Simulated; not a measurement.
# The network of 55SiO₂–24Al₂O₃–11BaO–11CaO (mol %) glass

A 55SiO₂–24Al₂O₃–11BaO–11CaO (mol %) glass at 3.09 g/cm³. 124 atoms were melted at 4000 K with the pair potential of Pedone and co-workers (2006) and cooled to 300 K at 60 K/ps. After that the atoms were relaxed with PBE in the fixed cell. At this density PBE finds a pressure of 2.2 GPa: the cell would rather grow.

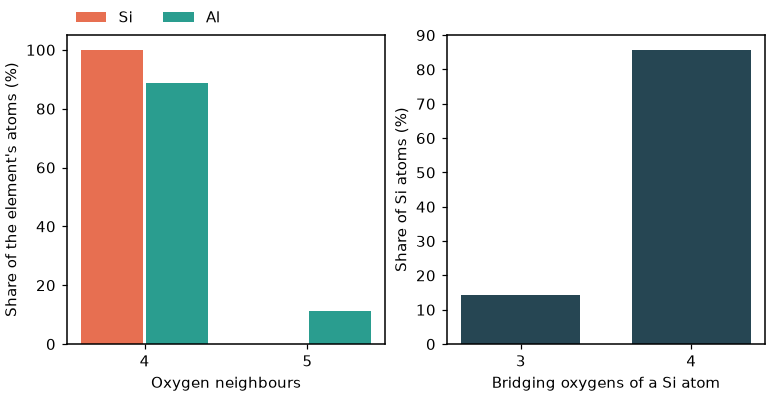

All 21 Si atoms have four oxygen neighbours. Of the 18 Al atoms 16 have four oxygen neighbours and 2 have five. Bonds to Ba and Ca aren't counted here. An oxygen bridges where it is bound to two or more Si or Al atoms: 73 of the 77 oxygens do, 4 hang on one such atom. On average a Si atom has 3.86 bridging oxygens. Of the 86 pairs of neighbouring units (each a Si or Al atom with its oxygens), 83 share a corner and 3 an edge.

Unless a measurement is named, the values are calculated.

The run (relaxation of atoms, PBE, Ba4Ca4Al18Si21O77, 124 atoms, k-mesh 1×1×1, cutoff 420 eV) took 5.5 min on 4 threads of Intel Xeon Platinum 8488C (Sapphire Rapids), shared host.
